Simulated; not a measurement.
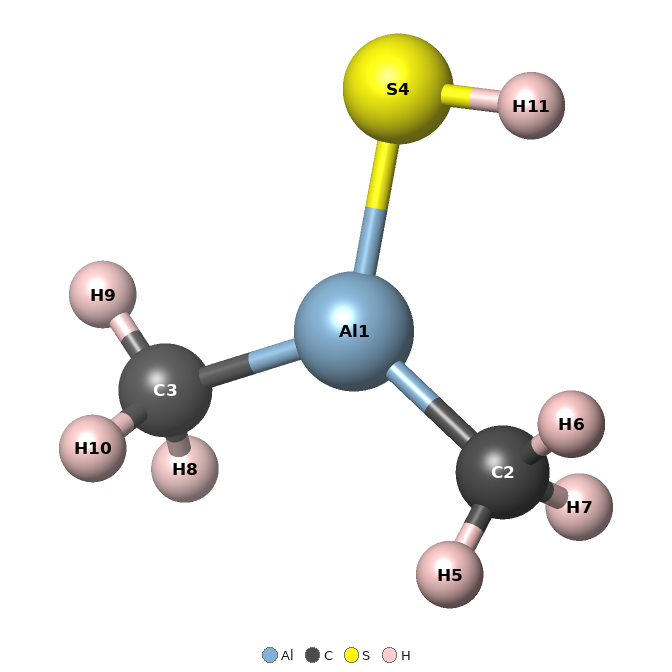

The atoms are numbered. Computed geometry: PBE0-D4/def2-TZVP optimisation.

Give the bond lengths.

```tsv
bond	length (Å)
Al1–C2	1.950
Al1–C3	1.948
Al1–S4	2.196
C2–H5	1.094
C2–H6	1.093
C2–H7	1.096
C3–H8	1.095
C3–H9	1.092
C3–H10	1.095
S4–H11	1.343
```

The PBE0-D4/def2-TZVP relaxation behind this (11 atoms in its input) took 36 s of wall time on 8 threads of Arm Neoverse V1. The host was shared, so the time is rough. The program was a development build.
